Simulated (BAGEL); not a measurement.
# C3H4F2 (SMILES C/C(F)=C\F): RI-MP2/def2-SVP (density fitting with qzvpp-jkfit)

What is the energy change on altering one bond length of C3H4F2 at RI-MP2/def2-SVP (density fitting with qzvpp-jkfit)? 

Program for the calculation: BAGEL 1.2.2.

## 1. The molecule

C3H4F2: 9 atoms, total charge 0, spin state singlet. SMILES: `C/C(F)=C\F`. The coordinates come from a GFN2-xTB relaxation.

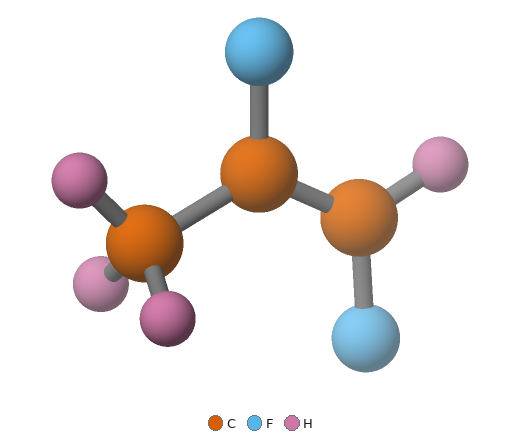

Viewed from a chosen angle; carbon orange, fluorine blue, hydrogen pink.

## 2. The energy at RI-MP2/def2-SVP (density fitting with qzvpp-jkfit)

File input.json:

```json
{ "bagel" : [

{
  "title" : "molecule",
  "basis" : "svp",
  "df_basis" : "qzvpp-jkfit",
  "angstrom" : true,
  "geometry" : [
    { "atom" : "C", "xyz" : [   -0.061960,   -0.863120,   -0.765330 ] },
    { "atom" : "C", "xyz" : [    0.387920,    0.017080,    0.350140 ] },
    { "atom" : "F", "xyz" : [    1.507520,   -0.387770,    0.986750 ] },
    { "atom" : "C", "xyz" : [   -0.180700,    1.134260,    0.777980 ] },
    { "atom" : "F", "xyz" : [   -1.295560,    1.600020,    0.193990 ] },
    { "atom" : "H", "xyz" : [   -1.068130,   -1.232650,   -0.574760 ] },
    { "atom" : "H", "xyz" : [    0.617450,   -1.705420,   -0.857910 ] },
    { "atom" : "H", "xyz" : [   -0.078520,   -0.309430,   -1.702290 ] },
    { "atom" : "H", "xyz" : [    0.171970,    1.747040,    1.591430 ] }
  ]
},
{ "title" : "hf" },
{ "title" : "mp2", "ncore" : 5 }

]}
```

Launch:

```
BAGEL_NUM_THREADS=1 BAGEL input.json > input.out
```

Output:

```text
* using 1 threads per process

  ===============================================================
  ===============================================================

  *** Geometry ***

  { "atom" : "C", "xyz" : [     -0.117087,     -1.631060,     -1.446264 ] },
  { "atom" : "C", "xyz" : [      0.733063,      0.032277,      0.661669 ] },
  { "atom" : "F", "xyz" : [      2.848800,     -0.732779,      1.864687 ] },
  { "atom" : "C", "xyz" : [     -0.341474,      2.143441,      1.470169 ] },
  { "atom" : "F", "xyz" : [     -2.448254,      3.023600,      0.366588 ] },
  { "atom" : "H", "xyz" : [     -2.018473,     -2.329371,     -1.086139 ] },
  { "atom" : "H", "xyz" : [      1.166811,     -3.222777,     -1.621215 ] },
  { "atom" : "H", "xyz" : [     -0.148381,     -0.584738,     -3.216862 ] },
  { "atom" : "H", "xyz" : [      0.324976,      3.301427,      3.007367 ] },

  Number of auxiliary basis functions:      451

  Since a DF basis is specified, we compute 2- and 3-index integrals:
    o Being stored without compression. Storage requirement is 0.029 GB

  Number of basis functions:       90
  Number of electrons      :       40

    * METHOD: MOLECULE                             0.19

  *** RHF ***

  === Nuclear Repulsion ===
   172.5128260046

      * DIIS with orbital gradients will be used.

  === RHF iteration (svp) ===
      0       -314.35554160          0.01538273           0.06
      1       -314.48185125          0.00838329           0.06
      2       -314.51922663          0.00165429           0.06
      3       -314.52109487          0.00039602           0.06
      4       -314.52119933          0.00008608           0.06
      5       -314.52120705          0.00002801           0.06
      6       -314.52120787          0.00001170           0.06
      7       -314.52120800          0.00000311           0.06
      8       -314.52120801          0.00000135           0.06
      9       -314.52120801          0.00000050           0.06
     10       -314.52120801          0.00000017           0.06
     11       -314.52120801          0.00000007           0.06
     12       -314.52120801          0.00000002           0.06
     13       -314.52120801          0.00000001           0.06
     14       -314.52120801          0.00000000           0.06
    * SCF iteration converged.

    * Permanent dipole moment:
           (    0.037388,     0.206701,     0.201149) a.u.

    * METHOD: HF                                   1.06

  *** RHF ***

  === Nuclear Repulsion ===
   172.5128260046

      * DIIS with orbital gradients will be used.

  === RHF iteration (svp) ===
      0       -314.52120801          0.00000000           0.06
    * SCF iteration converged.

    * Permanent dipole moment:
           (    0.037388,     0.206701,     0.201149) a.u.

  === DF-MP2 calculation ===

    * freezing 5 orbitals
    * 3-index integral transformation done
    * assembly done

      MP2 correlation energy:   -0.7671697274      0.06

      MP2 total energy:       -315.2883777367

    * METHOD: MP2                                  0.20

  ===============================================================
```

Run time: 1.6 s. Hardware: 1 thread of Arm Neoverse V2, shared host; peak memory 0.11 GiB.

## 3. The distorted shape at the same level

File input.json:

```json
{ "bagel": [

{
  "title": "molecule",
  "basis": "svp",
  "df_basis": "qzvpp-jkfit",
  "angstrom": "true",
  "geometry": [
    { "atom": "C", "xyz": [       0.441092,      -0.678367,      -0.860609 ] },
    { "atom": "C", "xyz": [       0.890972,       0.201833,       0.254861 ] },
    { "atom": "F", "xyz": [       2.010572,      -0.203017,       0.891471 ] },
    { "atom": "C", "xyz": [       0.322352,       1.319013,       0.682701 ] },
    { "atom": "F", "xyz": [      -0.792508,       1.784773,       0.098711 ] },
    { "atom": "H", "xyz": [      -1.068130,      -1.232650,      -0.574760 ] },
    { "atom": "H", "xyz": [       1.120502,      -1.520667,      -0.953189 ] },
    { "atom": "H", "xyz": [       0.424532,      -0.124677,      -1.797569 ] },
    { "atom": "H", "xyz": [       0.675022,       1.931793,       1.496151 ] }
  ]
},

{ "title": "hf" },

{ "title": "mp2", "ncore": 5 }

]}
```

Launch:

```
BAGEL_NUM_THREADS=1 BAGEL input.json > input.out
```

Output:

```text
* using 1 threads per process

  ===============================================================
  ===============================================================

  *** Geometry ***

  { "atom" : "C", "xyz" : [      0.833543,     -1.281928,     -1.626315 ] },
  { "atom" : "C", "xyz" : [      1.683693,      0.381409,      0.481617 ] },
  { "atom" : "F", "xyz" : [      3.799430,     -0.383647,      1.684636 ] },
  { "atom" : "C", "xyz" : [      0.609157,      2.492573,      1.290118 ] },
  { "atom" : "F", "xyz" : [     -1.497623,      3.372732,      0.186537 ] },
  { "atom" : "H", "xyz" : [     -2.018473,     -2.329371,     -1.086139 ] },
  { "atom" : "H", "xyz" : [      2.117442,     -2.873644,     -1.801266 ] },
  { "atom" : "H", "xyz" : [      0.802249,     -0.235605,     -3.396913 ] },
  { "atom" : "H", "xyz" : [      1.275607,      3.650560,      2.827316 ] },

  Number of auxiliary basis functions:      451

  Since a DF basis is specified, we compute 2- and 3-index integrals:
    o Being stored without compression. Storage requirement is 0.029 GB

  Number of basis functions:       90
  Number of electrons      :       40

    * METHOD: MOLECULE                             0.19

  *** RHF ***

  === Nuclear Repulsion ===
   170.7802847054

      * DIIS with orbital gradients will be used.

  === RHF iteration (svp) ===
      0       -314.26694823          0.01515425           0.06
      1       -314.39757876          0.00839988           0.06
      2       -314.43591121          0.00165488           0.06
      3       -314.43801451          0.00040866           0.06
      4       -314.43814950          0.00011804           0.06
      5       -314.43816579          0.00004002           0.06
      6       -314.43816792          0.00001669           0.06
      7       -314.43816827          0.00000542           0.06
      8       -314.43816830          0.00000230           0.06
      9       -314.43816830          0.00000094           0.06
     10       -314.43816830          0.00000035           0.06
     11       -314.43816830          0.00000012           0.06
     12       -314.43816830          0.00000004           0.06
     13       -314.43816830          0.00000002           0.06
     14       -314.43816830          0.00000001           0.06
    * SCF iteration converged.

    * Permanent dipole moment:
           (   -0.124991,     0.064704,     0.172108) a.u.

    * METHOD: HF                                   1.06

  *** RHF ***

  === Nuclear Repulsion ===
   170.7802847054

      * DIIS with orbital gradients will be used.

  === RHF iteration (svp) ===
      0       -314.43816830          0.00000000           0.06
    * SCF iteration converged.

    * Permanent dipole moment:
           (   -0.124991,     0.064704,     0.172108) a.u.

  === DF-MP2 calculation ===

    * freezing 5 orbitals
    * 3-index integral transformation done
    * assembly done

      MP2 correlation energy:   -0.7739798036      0.06

      MP2 total energy:       -315.2121481080

    * METHOD: MP2                                  0.20

  ===============================================================
```

It took 1.6 s on 1 thread of Arm Neoverse V2, shared host; peak memory 0.12 GiB.

## 4. Results

At RI-MP2/def2-SVP (density fitting with qzvpp-jkfit), 5 core orbitals frozen:

| quantity | value |
| --- | --- |
| first shape: total energy | -315.28838 Eh |
| first shape: correlation energy (5 core orbitals frozen) | -767.2 mEh |
| distorted shape: total energy | -315.21215 Eh |
| distorted shape: correlation energy (5 core orbitals frozen) | -774.0 mEh |
| energy change with the C1–H6 bond stretched from 1.089 to 1.633 Å | 2.074 eV |

One bond (distorted shape) is far stretched, which a spin-restricted single reference describes badly; perturbation theory on it can break down and give far too much correlation. With the C1–H6 bond stretched from 1.089 to 1.633 Å the energy rises by 2.07 eV (48 kcal/mol). The first shape isn't relaxed at this level, so the change isn't measured from a minimum. A restricted reference can't describe the breaking bond well at this length.
